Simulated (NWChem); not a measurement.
## How basis sets differ on CH4As (SMILES C[AsH])

CH4As has 6 atoms, charge 0, and is taken as a doublet. SMILES: `C[AsH]`. The coordinates come from a PBE0-D4/def2-TZVP relaxation.

Quantity: the dipole moment, in D. The values are calculated.

| level | kind | program | value (D) | CPU time |
| --- | --- | --- | --- | --- |
| UPBE/def2-SVP | GGA | NWChem | 1.06 | 17 s |
| UPBE/def2-SVPD | GGA | NWChem | 1.02 | 34 s |
| UPBE/def2-TZVP | GGA | NWChem | 1.04 | 54 s |
| UPBE/def2-TZVPD | GGA | NWChem | 1.05 | 77 s |

All-electron rows without a relativistic Hamiltonian named are non-relativistic. The values span 1.02 to 1.06 D. Magnitudes only. Times are those of the runs behind each value, whatever else they computed, on shared processors: orders of magnitude only.

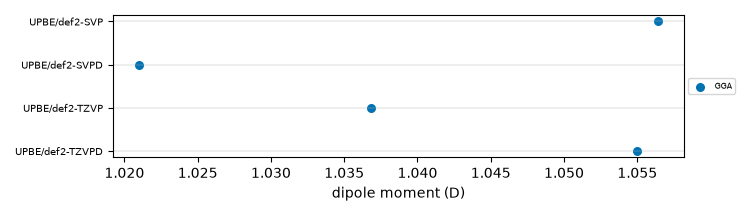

The values of the table, level by level.

Hardware used for the timed runs behind this: one thread of Intel Xeon Platinum 8259CL (Skylake/Cascade Lake). The hosts were shared with other jobs.
